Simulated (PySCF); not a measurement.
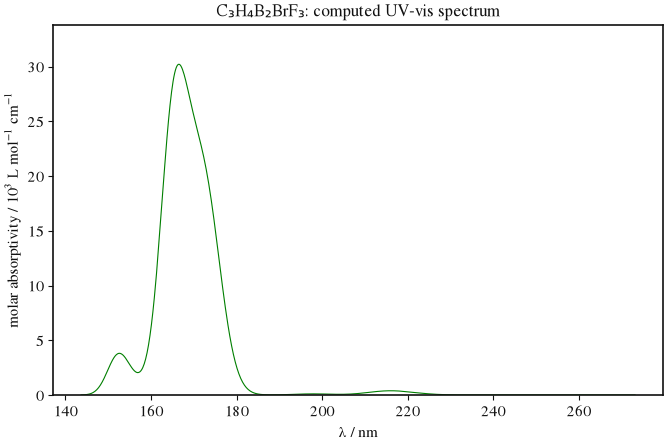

Computed absorption of C₃H₄B₂BrF₃, SMILES C=C[C@H](B(F)F)B(F)Br. Vertical TDDFT excitations, ωB97X-D/def2-SVPD, PySCF, at a GFN2-xTB geometry (no frequency check), gas phase. The lowest 8 singlet states are shown; each is broadened by a Gaussian of 1/e half-width 0.20 eV.

> Where is the lowest singlet, and is it bright?

S1 lies at 5.74 eV (216 nm) with f = 0.005, mainly HOMO → LUMO (95 %); it is dark or nearly so.

> Which of the computed transitions is the brightest, and what character does the calculation give it?

S5 at 7.48 eV (166 nm), f = 0.254, mainly HOMO → LUMO+2 (60 %).

Caveats: the tight-binding geometry is rougher than a DFT one and adds to the error; spin-orbit coupling is left out, and with Br it can shift these levels and split any degenerate set; one conformer of a flexible molecule; core orbitals are frozen in the response.

The TDDFT wB97X-D/def2-SVPD run behind this (13 atoms in its input) took 86 s of wall time on one thread of Arm Neoverse V1, with a peak memory of 1 GiB. The host was shared with other jobs, which can slow a run.
